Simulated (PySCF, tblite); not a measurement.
# C11H10AlClS, a small molecule taken as a stand-in for a surface group (graphene edge): infrared bands, NMR shifts, core binding energies and electronic excitations, part 2 of 2

tblite 0.8.0 and PySCF 2.14.0. Atoms count from 0, parts from 1. The steps go on from the part before.

## 5. Core-electron binding energies: SCAN, X2C

Job settings and geometry (Å):

```
{"job": {"kind": "xps", "holes": 2}, "charge": 0, "multiplicity": 1}
C     -2.655713     0.362048    -1.356273
C     -2.192225    -0.616745    -0.459675
C     -0.982968    -0.458439     0.164938
C     -0.166745     0.673451    -0.065683
C     -0.650104     1.669159    -0.964882
C     -1.901329     1.478462    -1.598243
C      0.118708     2.830683    -1.206790
C      1.325561     3.002614    -0.582280
C      1.816480     2.021479     0.292387
C      1.101833     0.874307     0.553507
S      1.797114    -0.243597     1.734966
Al     1.384393    -2.225901     0.956226
C      1.088728    -3.809175     2.087871
Cl     1.666147    -2.562737    -1.117518
H     -3.613283     0.226859    -1.846144
H     -2.801059    -1.491753    -0.256962
H     -0.654764    -1.224572     0.876690
H     -2.254947     2.241188    -2.284115
H     -0.263245     3.579768    -1.891600
H      1.916893     3.893279    -0.762750
H      2.775869     2.168824     0.776217
H      2.055492    -4.167817     2.460300
H      0.462457    -3.591325     2.957755
H      0.626705    -4.630060     1.532058
```

Method: delta-SCF UKS SCAN, pcX-2 on the ionised atom, pcseg-1 elsewhere, spin-free X2C.

Standard output:

```text
ground state, core basis on atom 8 (C), 289 functions
  cycle   1  E = -1528.51844364  |g| = 6.98e-01
  cycle   2  E = -1528.41559147  |g| = 8.99e-01
  cycle   3  E = -1528.65064115  |g| = 1.94e-01
  cycle   4  E = -1528.66064723  |g| = 9.09e-02
  cycle   5  E = -1528.66296023  |g| = 3.02e-02
  cycle   6  E = -1528.66320876  |g| = 9.98e-03
  cycle   7  E = -1528.66323038  |g| = 4.60e-03
  cycle   8  E = -1528.66323687  |g| = 1.76e-03
  cycle   9  E = -1528.66323774  |g| = 4.61e-04
  E(ground) = -1528.73898432 Eh
hole in C 1s of atom 8
  cycle   1  E = -1517.40017938  |g| = 1.52e+00
  cycle   2  E = -1515.65049874  |g| = 2.28e+00
  cycle   3  E = -1517.63944691  |g| = 7.46e-01
  cycle   4  E = -1517.79333854  |g| = 5.81e-01
  cycle   5  E = -1517.99310359  |g| = 1.67e-01
  cycle   6  E = -1518.00148777  |g| = 1.09e-01
  cycle   7  E = -1518.00825637  |g| = 2.84e-02
  cycle   8  E = -1518.00867857  |g| = 1.54e-02
  cycle   9  E = -1518.00884957  |g| = 7.18e-03
  cycle  10  E = -1518.00892859  |g| = 5.65e-03
[... 30 cycles left out ...]
  cycle  41  E = -1518.00932705  |g| = 1.36e-02
  cycle  42  E = -1518.00882987  |g| = 7.16e-03
  cycle  43  E = -1518.00857678  |g| = 4.90e-03
  cycle  44  E = -1518.00857396  |g| = 7.42e-03
  cycle  45  E = -1518.00849911  |g| = 5.25e-03
  cycle  46  E = -1518.00851812  |g| = 5.39e-03
  cycle  47  E = -1518.00854730  |g| = 4.95e-03
  cycle  48  E = -1518.00856012  |g| = 6.49e-03
  cycle  49  E = -1518.00856647  |g| = 4.42e-03
  cycle  50  E = -1518.00853169  |g| = 4.31e-03
hole again with damping 0.5
  cycle   1  E = -1517.40017938  |g| = 1.52e+00
  cycle   2  E = -1515.65049874  |g| = 2.28e+00
  cycle   3  E = -1515.88974826  |g| = 1.81e+00
  cycle   4  E = -1514.85590154  |g| = 2.12e+00
  cycle   5  E = -1511.58681397  |g| = 2.82e+00
  cycle   6  E = -1501.08422656  |g| = 5.36e+00
  cycle   7  E = -1517.56860678  |g| = 1.03e+00
  cycle   8  E = -1517.89651708  |g| = 4.13e-01
  cycle   9  E = -1517.98657116  |g| = 1.94e-01
  cycle  10  E = -1518.00294573  |g| = 1.02e-01
[... 60 cycles left out ...]
  cycle  71  E = -1518.00767846  |g| = 1.42e-02
  cycle  72  E = -1518.00771525  |g| = 1.38e-02
  cycle  73  E = -1518.00759011  |g| = 1.54e-02
  cycle  74  E = -1518.00749923  |g| = 1.69e-02
  cycle  75  E = -1518.00797986  |g| = 1.21e-02
  cycle  76  E = -1518.00814320  |g| = 1.00e-02
  cycle  77  E = -1518.00796831  |g| = 1.19e-02
  cycle  78  E = -1518.00886188  |g| = 7.56e-03
  cycle  79  E = -1518.00917340  |g| = 9.09e-03
  cycle  80  E = -1518.00955625  |g| = 1.34e-02
hole again, all orbitals by overlap
  cycle   1  E = -1517.40017938  |g| = 1.52e+00
  cycle   2  E = -1516.50824398  |g| = 1.66e+00
  cycle   3  E = -1517.60234587  |g| = 7.93e-01
  cycle   4  E = -1517.67674602  |g| = 7.20e-01
  cycle   5  E = -1517.73228867  |g| = 6.51e-01
  cycle   6  E = -1514.59295186  |g| = 2.20e+00
  cycle   7  E = -1517.98341737  |g| = 2.10e-01
  cycle   8  E = -1517.98360416  |g| = 1.98e-01
  cycle   9  E = -1518.00682772  |g| = 5.37e-02
  cycle  10  E = -1518.00850970  |g| = 1.61e-02
[... 60 cycles left out ...]
  cycle  71  E = -1518.00886006  |g| = 7.52e-03
  cycle  72  E = -1518.00892718  |g| = 8.07e-03
  cycle  73  E = -1518.00918649  |g| = 9.91e-03
  cycle  74  E = -1518.00923424  |g| = 9.84e-03
  cycle  75  E = -1518.00924718  |g| = 9.99e-03
  cycle  76  E = -1518.00925532  |g| = 1.02e-02
  cycle  77  E = -1518.00934036  |g| = 1.07e-02
  cycle  78  E = -1518.00946566  |g| = 1.25e-02
  cycle  79  E = -1518.00774066  |g| = 1.89e-02
  cycle  80  E = -1518.00063929  |g| = 6.27e-02
  E(ion) = -1518.07603711 Eh   <S^2> = 0.7927   hole on atom = 1.000   binding energy = 290.154 eV
ground state, core basis on atom 9 (C), 289 functions
  cycle   1  E = -1528.66390506  |g| = 6.06e-02
  cycle   2  E = -1528.66359914  |g| = 4.13e-02
  cycle   3  E = -1528.66366284  |g| = 3.69e-02
  cycle   4  E = -1528.66402514  |g| = 1.16e-02
  cycle   5  E = -1528.66406832  |g| = 1.12e-03
  cycle   6  E = -1528.66406473  |g| = 5.34e-04
  cycle   7  E = -1528.66406661  |g| = 1.74e-04
  E(ground) = -1528.73974393 Eh
hole in C 1s of atom 9
  cycle   1  E = -1517.36012676  |g| = 1.53e+00
  cycle   2  E = -1513.89619721  |g| = 2.91e+00
  cycle   3  E = -1517.60692673  |g| = 7.30e-01
  cycle   4  E = -1517.75175344  |g| = 5.71e-01
  cycle   5  E = -1517.95163241  |g| = 2.02e-01
  cycle   6  E = -1517.97329866  |g| = 7.69e-02
  cycle   7  E = -1517.97655862  |g| = 2.90e-02
  cycle   8  E = -1517.97710072  |g| = 1.40e-02
  cycle   9  E = -1517.97730239  |g| = 8.73e-03
  cycle  10  E = -1517.97748920  |g| = 7.81e-03
  cycle  11  E = -1517.97767018  |g| = 7.15e-03
  cycle  12  E = -1517.97785757  |g| = 6.78e-03
  cycle  13  E = -1517.97809344  |g| = 6.05e-03
  cycle  14  E = -1517.97837862  |g| = 5.79e-03
  cycle  15  E = -1517.97851716  |g| = 4.44e-03
  cycle  16  E = -1517.97851745  |g| = 2.25e-03
  cycle  17  E = -1517.97851194  |g| = 2.50e-03
  cycle  18  E = -1517.97853825  |g| = 1.25e-03
  cycle  19  E = -1517.97853847  |g| = 6.40e-04
  cycle  20  E = -1517.97853917  |g| = 4.90e-04
  E(ion) = -1518.05432171 Eh   <S^2> = 0.9245   hole on atom = 1.000   binding energy = 290.765 eV
```

Wall time 5.2 min (1 thread of Arm Neoverse V2, shared host); peak memory 1.1 GiB.

Diagnosis: The run did not converge. Numbers from the part that failed are no properties of the molecule.

## 6. Nuclear shieldings: PBE/def2-SVP

Same as in step 5 but for these lines:

```diff
@@ -1,2 +1,2 @@
-{"job": {"kind": "xps", "holes": 2}, "charge": 0, "multiplicity": 1}
+{"job": {"kind": "nmr", "xc": "PBE", "basis": "def2-SVP", "pop": true}, "charge": 0, "multiplicity": 1}
 C     -2.655713     0.362048    -1.356273
```

With the program's defaults for keys left out, this is: GIAO PBE/def2-SVP NMR shielding, non-relativistic, gas phase.

Standard output:

```text
coarse grid: 23024 points
cycle   1  E = -1524.0468665948  dE =  1.742e+00  |g| = 7.297e-01  |ddm| = 6.634e+00
cycle   2  E = -1523.8339530246  dE =  2.129e-01  |g| = 1.110e+00  |ddm| = 2.515e+00
cycle   3  E = -1524.1864186102  dE = -3.525e-01  |g| = 2.485e-01  |ddm| = 1.769e+00
cycle   4  E = -1524.2035361741  dE = -1.712e-02  |g| = 1.102e-01  |ddm| = 5.060e-01
cycle   5  E = -1524.2068959494  dE = -3.360e-03  |g| = 3.533e-02  |ddm| = 1.864e-01
cycle   6  E = -1524.2072269238  dE = -3.310e-04  |g| = 1.125e-02  |ddm| = 6.007e-02
cycle   7  E = -1524.2072571712  dE = -3.025e-05  |g| = 4.528e-03  |ddm| = 1.918e-02
cycle   8  E = -1524.2072626165  dE = -5.445e-06  |g| = 1.815e-03  |ddm| = 8.280e-03
final grid: 212392 points
cycle   9  E = -1524.4458836922  dE = -2.895e-05  |g| = 1.675e-02  |ddm| = 8.368e-02
cycle  10  E = -1524.4456981415  dE =  1.856e-04  |g| = 2.967e-02  |ddm| = 6.371e-02
cycle  11  E = -1524.4459547269  dE = -2.566e-04  |g| = 5.663e-03  |ddm| = 4.738e-02
cycle  12  E = -1524.4459647461  dE = -1.002e-05  |g| = 1.171e-03  |ddm| = 8.557e-03
cycle  13  E = -1524.4459652160  dE = -4.699e-07  |g| = 2.697e-04  |ddm| = 2.371e-03
cycle  14  E = -1524.4459652351  dE = -1.906e-08  |g| = 9.529e-05  |ddm| = 4.785e-04
cycle  15  E = -1524.4459652373  dE = -2.176e-09  |g| = 3.722e-05  |ddm| = 1.630e-04
cycle  16  E = -1524.4459652376  dE = -3.079e-10  |g| = 1.648e-05  |ddm| = 6.130e-05
converged SCF energy = -1524.4459652376

GIAO shielding tensors (ppm)
atom      isotropic    diamagn.    paramagn.     s11        s22        s33       span
  0 C       70.141     250.153    -180.012    -23.934     53.520    180.837    204.771
  1 C       69.639     252.620    -182.981    -23.886     53.205    179.597    203.483
  2 C       66.519     263.337    -196.818    -18.710     60.402    157.865    176.575
  3 C       65.653     258.706    -193.053     -3.484      4.389    196.054    199.538
  4 C       61.788     253.578    -191.790     -7.379     -0.991    193.733    201.112
  5 C       64.053     247.156    -183.103    -24.078     50.898    165.340    189.418
  6 C       68.309     247.178    -178.868    -16.807     57.529    164.206    181.013
  7 C       69.527     248.896    -179.370    -25.134     54.412    179.302    204.437
  8 C       64.309     248.654    -184.344    -27.014     58.146    161.796    188.810
  9 C       58.269     264.500    -206.231    -12.547     49.299    138.055    150.601
 10 S      588.832    1060.449    -471.617    491.270    588.945    686.280    195.010
 11 Al     373.554     800.780    -427.226    312.722    377.417    430.524    117.802
 12 C      196.219     248.900     -52.681    188.944    194.840    204.874     15.931
 13 Cl     858.733    1150.530    -291.798    704.642    895.144    976.412    271.770
 14 H       24.063      29.280      -5.218     19.917     24.961     27.310      7.393
 15 H       24.026      33.010      -8.984     19.513     23.723     28.841      9.328
 16 H       23.996      41.254     -17.259     19.242     21.626     31.119     11.876
 17 H       23.696      31.357      -7.661     19.047     23.999     28.042      8.995
 18 H       23.981      31.317      -7.336     19.362     24.515     28.066      8.704
 19 H       24.129      28.263      -4.134     19.928     25.064     27.397      7.469
 20 H       23.725      32.458      -8.733     18.221     22.571     30.384     12.162
 21 H       31.313      26.467       4.845     26.834     28.745     38.359     11.525
 22 H       31.264      30.167       1.096     27.030     28.984     37.777     10.747
 23 H       31.325      28.852       2.473     26.831     28.933     38.211     11.380
```

Run time: 89 s. Hardware: 1 thread of Arm Neoverse V2, shared host; peak memory 1.1 GiB.

In short: σ C9 58.3, C4 61.8, C5 64.1, C8 64.3, H17 23.70, H20 23.73 ppm.

## 7. Ultraviolet spectrum: BHandHLYP/6-31G

Same as in step 6 but for these lines:

```diff
@@ -1,2 +1,2 @@
-{"job": {"kind": "nmr", "xc": "PBE", "basis": "def2-SVP", "pop": true}, "charge": 0, "multiplicity": 1}
+{"job": {"kind": "uv", "xc": "BHandHLYP", "basis": "6-31G", "nstates": 3, "ntriplets": 0, "tda": false, "scf": {"guess": "1e", "max_cycle": 70}}, "charge": 0, "multiplicity": 1}
 C     -2.655713     0.362048    -1.356273
```

With the program's defaults for keys left out, this is: TDDFT BHandHLYP/6-31G, vertical, gas phase, core orbitals frozen in the response.

Standard output:

```text
final grid: 212392 points
cycle   1  E = -1359.5768709458  dE =  4.476e+01  |g| = 9.796e+00  |ddm| = 3.539e+02
cycle   2  E = -1357.3979116484  dE =  2.179e+00  |g| = 1.032e+01  |ddm| = 4.373e+02
cycle   3  E = -1480.7655146450  dE = -1.234e+02  |g| = 8.719e+00  |ddm| = 4.045e+02
cycle   4  E = -1506.0107918067  dE = -2.525e+01  |g| = 5.324e+00  |ddm| = 2.602e+01
cycle   5  E = -1459.4402469189  dE =  4.657e+01  |g| = 9.419e+00  |ddm| = 6.803e+01
cycle   6  E = -1522.5133594593  dE = -6.307e+01  |g| = 2.374e+00  |ddm| = 6.559e+01
cycle   7  E = -1525.2666440694  dE = -2.753e+00  |g| = 1.047e+00  |ddm| = 4.030e+00
cycle   8  E = -1525.5095961693  dE = -2.430e-01  |g| = 6.368e-01  |ddm| = 2.117e+00
cycle   9  E = -1525.6173433467  dE = -1.077e-01  |g| = 2.769e-01  |ddm| = 7.877e-01
cycle  10  E = -1525.6370144722  dE = -1.967e-02  |g| = 1.540e-01  |ddm| = 4.259e-01
cycle  11  E = -1525.6438801914  dE = -6.866e-03  |g| = 7.001e-02  |ddm| = 2.153e-01
cycle  12  E = -1525.6459109514  dE = -2.031e-03  |g| = 3.046e-02  |ddm| = 1.450e-01
cycle  13  E = -1525.6462326035  dE = -3.217e-04  |g| = 6.706e-03  |ddm| = 5.782e-02
cycle  14  E = -1525.6462499567  dE = -1.735e-05  |g| = 3.151e-03  |ddm| = 1.527e-02
cycle  15  E = -1525.6462535522  dE = -3.596e-06  |g| = 8.098e-04  |ddm| = 5.673e-03
cycle  16  E = -1525.6462540791  dE = -5.269e-07  |g| = 3.669e-04  |ddm| = 2.874e-03
cycle  17  E = -1525.6462541454  dE = -6.635e-08  |g| = 1.161e-04  |ddm| = 8.415e-04
cycle  18  E = -1525.6462541518  dE = -6.379e-09  |g| = 4.158e-05  |ddm| = 3.396e-04
cycle  19  E = -1525.6462541523  dE = -5.239e-10  |g| = 2.482e-05  |ddm| = 1.146e-04
converged SCF energy = -1525.6462541523

Static polarisability (au): isotropic 153.009, principal 84.551 178.869 195.605

Singlet excitations
state   eV       nm        f      main configurations
  1   4.5267    273.9   0.13685   H->L 0.90
  2   4.7236    262.5   0.06444   H->L+1 0.87
  3   4.8491    255.7   0.00103   H-1->L 0.43, H->L+2 0.41, H->L+3 0.09
```

Wall time 47 s (1 thread of Arm Neoverse V2, shared host); peak memory 0.96 GiB.

Despite a poor start guess, the SCF converged in 19 cycles.

The orbitals next to the gap, with their largest atomic shares:

```
orbital     eV                          atoms
 HOMO−3  -9.16  S10 45 %, C12 14 %, Cl13 11 %
 HOMO−2  -8.45     S10 47 %, C5 14 %, C2 13 %
 HOMO−1  -8.05      C4 19 %, C3 18 %, C1 17 %
   HOMO  -6.91     C6 18 %, S10 17 %, C9 16 %
   LUMO  -0.41      C5 17 %, C2 16 %, C6 14 %
 LUMO+1  -0.12    Al11 66 %, C2 6 %, Cl13 4 %
 LUMO+2   0.65      C0 17 %, C3 16 %, C4 14 %
```

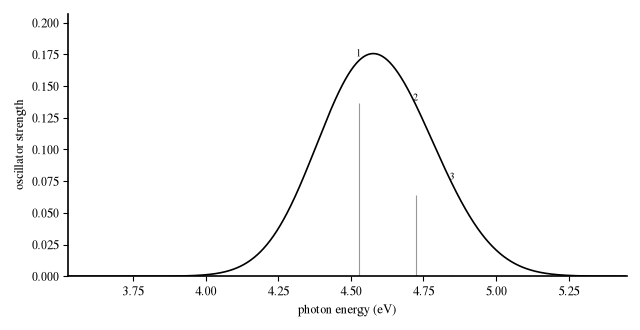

Absorption spectrum from the 3 singlet states computed; above the last one it falls off for lack of states. Lines are broadened to a width of 0.40 eV (Gaussian).

Further results of this job:

```
           property  computed
  dipole moment (D)      2.40
polarisability (Å³)     22.67
 HOMO–LUMO gap (eV)      6.51
      −ε(HOMO) (eV)      6.91
```

## 8. Comparing the runs: NMR shifts

Isotropic shieldings (ppm) of some atoms, chosen among heavy atoms and hydrogens apart, with basis size and wall time:

```
          run    C8    C1    C7    H18    H19   Al11  Cl13  functions     time
PBE0/pcSseg-1  47.5  53.5  53.8  23.59  23.77  346.5   876        309  2.3 min
 PBE/def2-SVP  64.3  69.6  69.5  23.98  24.13  373.6   859        258     89 s
```

## 9. Outcome

What follows sums up all 2 parts.

```
                                 quantity                                                                                value
strongest single infrared mode (GFN1-xTB)                                                                             630 cm⁻¹
          shieldings of C (PBE0/pcSseg-1)  C9 46.9, C8 47.5, C4 47.7, C5 49.0, C3 50.8, C6 53.1, C1 53.5, C2 53.5 ppm and more
    surface potential, least and greatest                                                                   -0.98 V and 1.86 V
         lowest singlet (BHandHLYP/6-31G)                                                          4.53 eV (274 nm), f = 0.137
           range of the shielding of Al11                                                                   346.5 to 373.6 ppm
                                     runs                                    6, of which 1 failed and 0 ended on unsound input
```

At GFN1-xTB the lowest mode is imaginary (22i cm⁻¹), so the geometry is not a minimum there. NICS(1)zz of -29 ppm above the planar ring from C0 marks a diatropic (aromatic) ring current. NICS(1)zz of -27 ppm above the planar ring from C3 marks a diatropic (aromatic) ring current. By nearest atom (PBE0/pcSseg-1), the HOMO sits on S10 22 %; C6, C9 about 14 % each and the LUMO on 4 C atoms about 12 % each; C1 9 %. The lowest singlet, at 4.53 eV, is HOMO→LUMO 0.90 and is bright. Across the 2 runs the shielding of Al11 moves most, between 346.5 (PBE0/pcSseg-1) and 373.6 ppm (PBE/def2-SVP). A capped cluster stands for the solid here, so long-range fields and strain are missing, and bands or shifts of the capping hydrogens have no counterpart in it.
